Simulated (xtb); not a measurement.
# C2H8OSi2 (SMILES C1C[SiH2]O[SiH2]1): GFN2-xTB

Aim: an optimisation with harmonic vibrations of C2H8OSi2. 

The results are computed with xtb 6.7.1.

8 further runs of the same task are left out: 8 set aside as unsound or not needed.

### 1 The structure to begin with

C2H8OSi2 has 13 atoms, charge 0, and is taken as a singlet. As SMILES, `C1C[SiH2]O[SiH2]1`. The shape is that of a GFN2-xTB optimisation. This is one conformer, not always the lowest. The run starts from this shape.

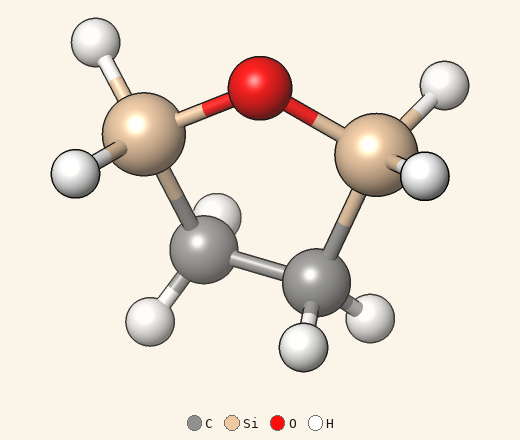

Viewed from a chosen angle; carbon grey, silicon light orange, oxygen red, hydrogen white.

### 2 An optimisation with harmonic vibrations at GFN2-xTB

Contents of detailed.inp:

```
$chrg 0
$spin 0
$end
```

Contents of start.xyz:

```xyz
13
start
C     -0.82267000     0.91897000    -0.06668000
C     -1.01175000    -0.49575000     0.50719000
Si     0.45613000    -1.56031000    -0.09183000
O      1.53112000    -0.35333000    -0.36539000
Si     1.05355000     1.21189000    -0.27014000
H     -1.32656000     1.66010000     0.55436000
H     -1.29572000     0.97038000    -1.04984000
H     -1.99133000    -0.89421000     0.24187000
H     -0.98773000    -0.44325000     1.59790000
H      0.22293000    -2.23184000    -1.36740000
H      1.04231000    -2.41293000     0.93469000
H      1.43302000     1.83843000    -1.53028000
H      1.69670000     1.79185000     0.90554000
```

Started as:

```bash
xtb start.xyz --ohess vtight --input detailed.inp --gfn 2 > xtb.out 2> xtb.err
```

What it wrote:

```text
* xtb version 6.7.1
[...]
          :  # basis functions                  40          :
[...]
          :  # electrons                        30          :
[...]
          :  Hamiltonian                  GFN2-xTB          :
[...]
          :  net charge                          0          :
          :  unpaired electrons                  0          :
[...]
   *** convergence criteria satisfied after 13 iterations ***
[...]
   *** GEOMETRY OPTIMIZATION CONVERGED AFTER 7 ITERATIONS ***
[...]
   *** convergence criteria satisfied after 3 iterations ***
[...]
         ::                     SUMMARY                     ::
         :::::::::::::::::::::::::::::::::::::::::::::::::::::
         :: total energy             -15.976667405120 Eh    ::
         :: gradient norm              0.000034519258 Eh/a0 ::
         :: HOMO-LUMO gap              5.137013298477 eV    ::
         ::.................................................::
         :: SCC energy               -16.140757740437 Eh    ::
         :: -> isotropic ES            0.055201189025 Eh    ::
         :: -> anisotropic ES          0.003071754965 Eh    ::
         :: -> anisotropic XC          0.001213208553 Eh    ::
         :: -> dispersion             -0.009258637303 Eh    ::
         :: repulsion energy           0.164090335317 Eh    ::
         :: add. restraining           0.000000000000 Eh    ::
         :: total charge              -0.000000000000 e     ::
         :::::::::::::::::::::::::::::::::::::::::::::::::::::
[...]
        15        2.0000           -0.3816462             -10.3851 (HOMO)
        16                         -0.1928645              -5.2481 (LUMO)
[...]
     #   Z          covCN         q      C6AA      α(0)
     1   6 C        3.728    -0.161    23.731     6.955
     2   6 C        3.728    -0.161    23.731     6.955
     3  14 Si       3.903     0.539    95.796    18.719
     4   8 O        1.539    -0.475    22.444     6.391
     5  14 Si       3.903     0.539    95.796    18.719
     6   1 H        0.925     0.014     2.827     2.629
     7   1 H        0.924     0.018     2.763     2.600
     8   1 H        0.925     0.014     2.827     2.629
     9   1 H        0.924     0.018     2.763     2.600
    10   1 H        0.919    -0.083     5.015     3.503
    11   1 H        0.920    -0.089     5.185     3.561
    12   1 H        0.920    -0.089     5.185     3.561
    13   1 H        0.919    -0.083     5.016     3.503
[...]
     #   Z sym  total        # sym  WBO       # sym  WBO       # sym  WBO
 ---------------------------------------------------------------------------
     1   6 C    3.979 --     2 C    1.030     6 H    0.987     7 H    0.982
                             5 Si   0.895
     2   6 C    3.979 --     1 C    1.030     8 H    0.987     9 H    0.982
                             3 Si   0.895
     3  14 Si   3.727 --     4 O    1.054     2 C    0.895    10 H    0.884
                            11 H    0.882
     4   8 O    2.282 --     3 Si   1.054     5 Si   1.054
     5  14 Si   3.727 --     4 O    1.054     1 C    0.895    13 H    0.884
                            12 H    0.882
     6   1 H    1.000 --     1 C    0.987
     7   1 H    1.000 --     1 C    0.982
     8   1 H    1.000 --     2 C    0.987
     9   1 H    1.000 --     2 C    0.982
[...]
molecular dipole:
                 x           y           z       tot (Debye)
 q only:       -0.162       0.037       0.039
   full:       -0.459       0.106       0.111       1.231
molecular quadrupole (traceless):
[...]
 projected vibrational frequencies (cm⁻¹)
eigval :       -0.00    -0.00     0.00     0.00     0.00     0.00
eigval :      121.88   135.57   352.69   396.27   466.66   491.67
eigval :      569.67   582.48   634.90   643.59   685.51   690.49
eigval :      760.16   776.29   792.75   797.68   823.62   935.82
eigval :     1038.65  1062.04  1136.63  1261.79  1275.23  1481.61
eigval :     1496.57  2272.05  2279.77  2304.22  2304.63  2953.43
eigval :     2966.41  2982.27  2992.02
 reduced masses (amu)
[...]
         ::                  THERMODYNAMIC                  ::
         :::::::::::::::::::::::::::::::::::::::::::::::::::::
         :: total free energy         -15.914072784617 Eh   ::
         ::.................................................::
         :: total energy              -15.976667405120 Eh   ::
         :: zero point energy           0.092186121218 Eh   ::
         :: G(RRHO) w/o ZPVE           -0.029591500715 Eh   ::
         :: G(RRHO) contrib.            0.062594620503 Eh   ::
         :::::::::::::::::::::::::::::::::::::::::::::::::::::
[...]
          | TOTAL ENERGY              -15.976667405120 Eh   |
          | TOTAL ENTHALPY            -15.876755172949 Eh   |
          | TOTAL FREE ENERGY         -15.914072784617 Eh   |
          | GRADIENT NORM               0.000034512957 Eh/α |
[...]
```

Standard error:

```text
normal termination of xtb
```

It also wrote xtbopt.xyz:

```text
13
 energy: -15.976667405120 gnorm: 0.000034519258 xtb: 6.7.1
C           -0.82193645352713        0.92063516112034       -0.06311176347329
C           -1.01329980622347       -0.49683882117785        0.50334992625901
Si           0.45707606621750       -1.56054715371951       -0.09118087435514
O            1.53083887942582       -0.35351485331406       -0.36777331085808
Si           1.05393503911383        1.21163202073283       -0.27131178031135
H           -1.32200412861306        1.65921451594023        0.56375081050622
H           -1.29862843162713        0.97881706475449       -1.04411894340201
H           -1.99131854512649       -0.89410865298196        0.23099937331343
H           -0.99548572792275       -0.44907623429790        1.59439865232995
H            0.22737578926919       -2.23812578261836       -1.36420345062952
H            1.04244235779896       -2.40806289816555        0.94024271957513
H            1.42949890099698        1.83788984780931       -1.53285722314902
H            1.70150606018284        1.79208578590053        0.90180586419467
```

It took 0.56 s on 1 thread of Intel Xeon Platinum 8488C (Sapphire Rapids), shared host.

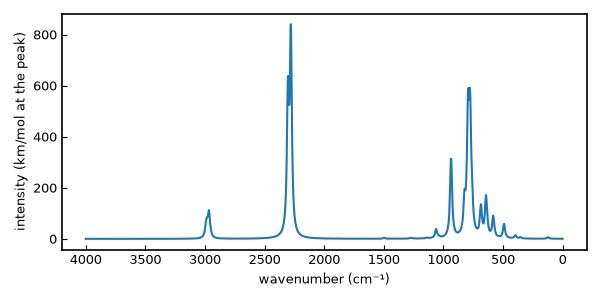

Harmonic infrared spectrum, unscaled, lines broadened by 10 cm⁻¹.

### 3 Summary of results

At GFN2-xTB:

| quantity | value |
| --- | --- |
| total energy at the end | -15.97667 Eh |
| dipole moment | 1.23 D |
| HOMO energy | -10.39 eV |
| LUMO energy | -5.25 eV |
| HOMO–LUMO gap | 5.14 eV |
| dispersion energy | -24.31 kJ/mol |
| mean polarisability (D4 model) | 82.3 bohr³ |
| lowest harmonic wavenumber | 122 cm⁻¹ |
| highest harmonic wavenumber | 2992 cm⁻¹ |
| zero-point energy | 242.0 kJ/mol |

What this shows: At the final geometry: Bond lengths: C1–C2 1.538 Å, C2–Si3 1.910 Å, Si3–O4 1.639 Å, C1–Si5 1.910 Å, O4–Si5 1.639 Å, C1–H6 1.090 Å, C1–H7 1.092 Å, C2–H8 1.090 Å, C2–H9 1.092 Å, Si3–H10 1.460 Å, Si3–H11 1.458 Å, Si5–H12 1.458 Å, Si5–H13 1.460 Å. Some angles: C1–C2–Si3 107.6°, C2–C1–Si5 107.6°, C2–Si3–O4 98.4°, Si3–O4–Si5 120.2°, C1–Si5–O4 98.4°, C1–C2–H8 110.8°, C1–C2–H9 109.0°, Si3–C2–H8 114.2°, Si3–C2–H9 108.8°, C2–C1–H6 110.8°. All 33 modes are real, so the shape is a minimum at this level. Mulliken charges run from -0.47 on O4 to +0.54 on Si3.
